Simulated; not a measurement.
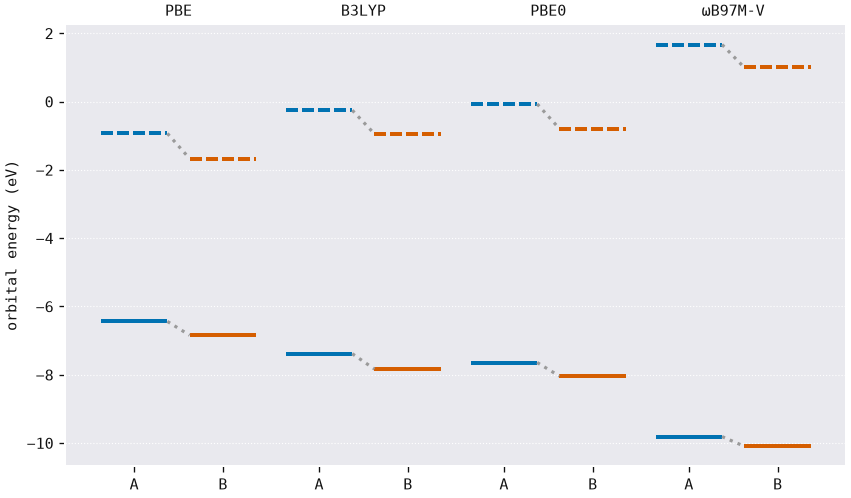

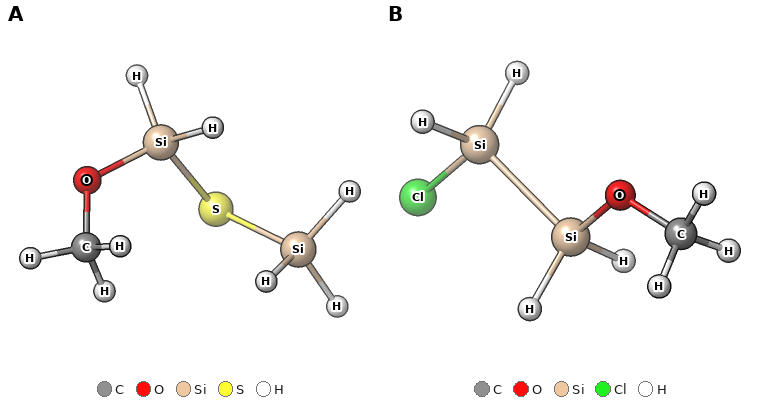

One change: A, CH₈OSSi₂ (SMILES CO[SiH2]S[SiH3]), becomes B, CH₇ClOSi₂ (SMILES CO[SiH2][SiH2]Cl). SiH₃S (bound through S) on Si is replaced by SiH₂Cl (bound through Si). HOMO (solid) and LUMO (dashed) computed in def2-TZVPP at PBE0-D4/def2-TZVP geometries, both minima by their frequencies, gas phase. Empty levels above zero depend strongly on the basis.

> What does the change do to HOMO and LUMO?

PBE: the HOMO falls by 0.40 eV, the LUMO falls by 0.74 eV, and the separation goes from 5.51 to 5.17 eV. B3LYP: the HOMO falls by 0.45 eV, the LUMO falls by 0.69 eV, and the separation goes from 7.13 to 6.89 eV. PBE0: the HOMO falls by 0.40 eV, the LUMO falls by 0.72 eV, and the separation goes from 7.57 to 7.25 eV. ωB97M-V: the HOMO falls by 0.28 eV, the LUMO falls by 0.67 eV, and the separation goes from 11.48 to 11.09 eV.

> Do the functionals agree on the effect?

They agree on the direction for both levels; the HOMO shift lies between −0.45 and −0.28 eV and the LUMO shift between −0.74 and −0.67 eV, while the separations themselves differ by up to 6.0 eV between functionals.

Caveats: one conformer of each flexible molecule.
